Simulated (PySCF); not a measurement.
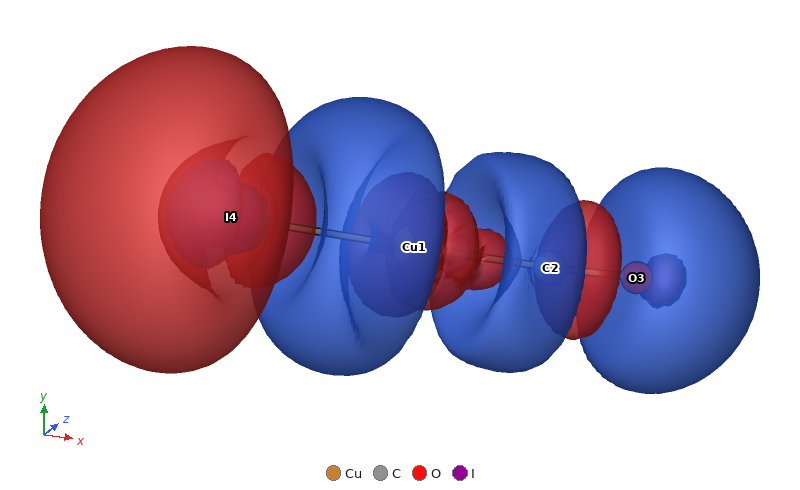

Figure. Cu(CO)I (CCuIO). Change of the electron density in a uniform field of 0.21 V/Å, surfaces at ±0.0008 e/Å³ (red: gain, blue: loss).

Computed with PySCF, B3LYP/def2-SVPD, geometry: GFN2-xTB. Core potentials replace the inner electrons of I; spin–orbit coupling isn't included. This is a single-reference result, which may miss multireference character in this system. No frequency check shows the geometry to be a minimum. GFN2-xTB bond lengths at metals and heavier atoms can be off by up to 0.1 Å and shapes distorted, which carries into these values.

### Along which Cartesian direction does the field point?

Along +x: electrons gather on the −x side, against the field.

### How large is the response?

The induced dipole is 1.25 D (along the field); α along this axis, from the fields in both directions, is 127 bohr³ (18.8 Å³). The response isn't linear: the two directions induce 1.25 and 1.32 D.

### Which atoms gain and lose the most charge?

Electrons gather most on I4 (Hirshfeld charge changes by −0.043 e) and leave O3 most (+0.023 e); 0.071 electrons are displaced in all.

Timing: the PySCF run behind this (4 atoms in its input) took 37 s on one thread of Intel Xeon Platinum 8259CL (Skylake/Cascade Lake). The host was shared, so the time is rough.
